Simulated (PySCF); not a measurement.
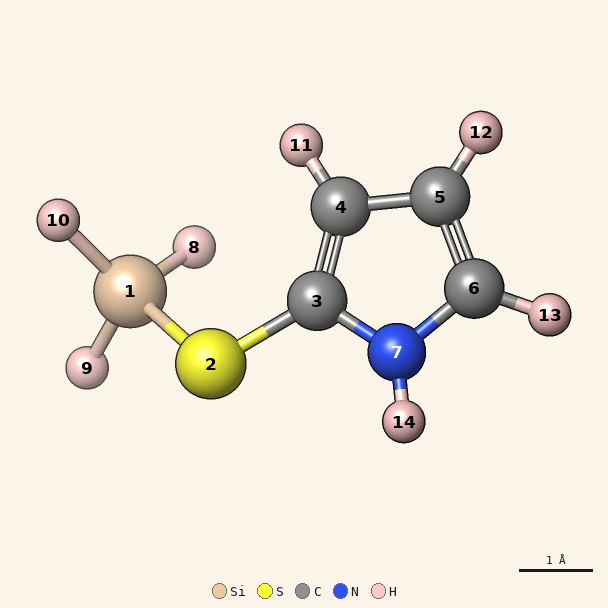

Orthographic view. Atoms fade into the background with distance from the viewer. Geometry: a frame of a GFN2-xTB molecular-dynamics simulation, not a minimum.

Write a MOL file (V2000) with the atoms in numerical order, bonds sorted by atom number with the orders drawn, and coordinates in the frame of the picture: x right, y up, z towards the viewer, origin at the mean position.

```
C4H7NSSi
                    3D

 14 14  0  0  0  0  0  0  0  0999 V2000
   -2.5200   -0.2300   -1.1000 Si  0  0  0  0  0  4  0  0  0  0  0  0
   -1.4100   -1.2200    0.3300 S   0  0  0  0  0  0  0  0  0  0  0  0
    0.0500   -0.3600    0.4700 C   0  0  0  0  0  0  0  0  0  0  0  0
    0.3800    0.9400    0.2700 C   0  0  0  0  0  0  0  0  0  0  0  0
    1.7500    1.0800    0.5600 C   0  0  0  0  0  0  0  0  0  0  0  0
    2.2200   -0.1900    0.8700 C   0  0  0  0  0  0  0  0  0  0  0  0
    1.1500   -1.0600    0.8100 N   0  0  0  0  0  0  0  0  0  0  0  0
   -1.6400    0.3800   -2.0500 H   0  0  0  0  0  0  0  0  0  0  0  0
   -3.1100   -1.2800   -1.9600 H   0  0  0  0  0  0  0  0  0  0  0  0
   -3.5100    0.7500   -0.4600 H   0  0  0  0  0  0  0  0  0  0  0  0
   -0.1600    1.7900   -0.0900 H   0  0  0  0  0  0  0  0  0  0  0  0
    2.3100    1.9600    0.4900 H   0  0  0  0  0  0  0  0  0  0  0  0
    3.2600   -0.5500    0.8500 H   0  0  0  0  0  0  0  0  0  0  0  0
    1.2500   -2.0200    1.0000 H   0  0  0  0  0  0  0  0  0  0  0  0
  1  2  1  0
  1  8  1  0
  1  9  1  0
  1 10  1  0
  2  3  1  0
  3  4  2  0
  3  7  1  0
  4  5  1  0
  4 11  1  0
  5  6  2  0
  5 12  1  0
  6  7  1  0
  6 13  1  0
  7 14  1  0
M  END
```

The PBE0/pcSseg-1 NMR shielding run behind this (14 atoms in its input) took 51 s of wall time on one thread (processor not recorded).
